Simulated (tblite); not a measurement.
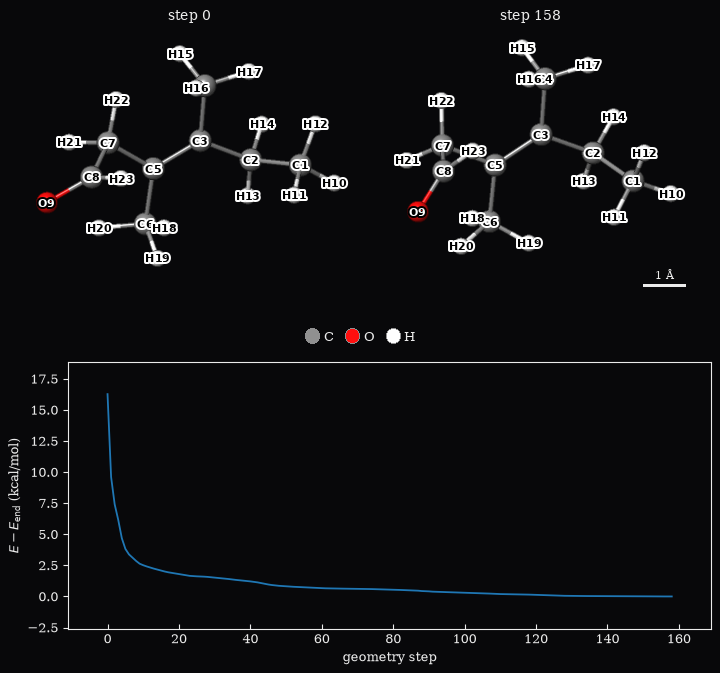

First and last geometry of a relaxation of C8H14O, with the history of the run. A ball-and-stick model, seen at a tilt.

Level of theory: GFN2-xTB geometry optimisation, gas phase in tblite 0.8.0. 

Question: What do the curves and the structures tell?

Answer: It converged. Over 158 geometry steps the energy falls by 16.3 kcal/mol. H19 moves most after the best rigid fit: 1.08 Å. By element the largest moves are H 1.08 Å, O 0.82 Å, C 0.44 Å. Some distances before and after: C1–H10 1.138 → 1.088 Å, C6–H20 1.134 → 1.089 Å, C8–O9 1.240 → 1.200 Å, C4–H17 1.121 → 1.087 Å. Among the angles between lasting bonds that change: C6–C5–C7 120.5° → 112.8°, H11–C1–H12 115.7° → 108.1°, C3–C2–H13 118.0° → 110.8°. Among other motions, groups turn about C5–C6 by about 60°, C2–C3 by about 20°. Cost: 1.2 s on 1 thread of Arm Neoverse V1 (shared host).
